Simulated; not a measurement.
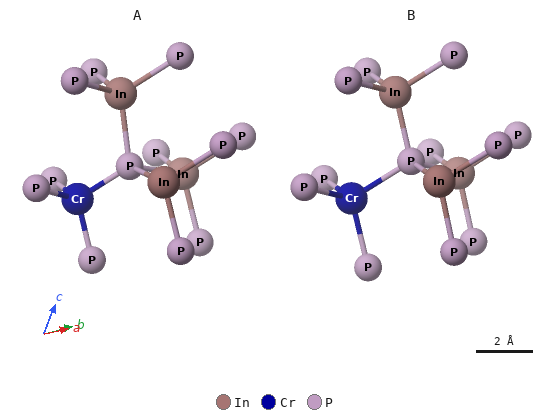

Two geometries of a defect cell of composition In63CrP64 (cell charge +1), drawn at one scale. One is the start of a relaxation, the other its converged end. A ball-and-stick model of the atoms within 4.2 Å of the atom that moves most (axes of the cell of the calculation (origin shifted)), seen from a free direction.

Theory: DFT, PBEsol, PAW, plane waves. (plane-wave cutoff 420 eV; k-point mesh 1 × 1 × 1; mesh shifted by (0.25, 0.25, 0.25); no spin polarisation; atoms relaxed in a fixed cell; force threshold 0.03 eV/Å; at most 80 steps)

Q: Which of the two is the end point?

A: Structure A is the relaxed one. The atoms of the start lie slightly off their symmetric places, so part of the fall in energy undoes that. After 5 geometry steps the energy has fallen by 2.152 eV per cell of the calculation. The largest force component goes from 1.4 to 0.0045 eV/Å. The largest move is that of a P atom, 0.32 Å along [−1 −1 −1]. Largest moves by element: P 0.32 Å, In 0.09 Å, Cr 0.03 Å. The cell stays as it was. Some distances before and after: Cr–P 2.581 → 2.252 Å, Cr–P 2.556 → 2.242 Å, Cr–P 2.491 → 2.252 Å, In–P 2.536 → 2.632 Å. Bond angles that change, for instance: In–P–In 110.2° → 103.1°, P–In–P 109.4° → 115.4°, In–P–Cr 109.3° → 115.3°.

Limits of the set-up: an element that often carries a moment was run without spin polarisation; the cell is charged, on a uniform background, and energies carry no finite-size correction.

Run time: the PBEsol relaxation behind this (128 atoms in its input) needed 17 s on one NVIDIA GB200 GPU, with 8 threads of Arm Neoverse V2. Launch command: `dft run in.yaml --threads 8 --pin off --max-ram 118750MiB --runs-dir r --events-out ev --progress --plain --backend cuda --devices 0, --max-vram 170GiB`. The host was shared with other jobs. The program was a development build.
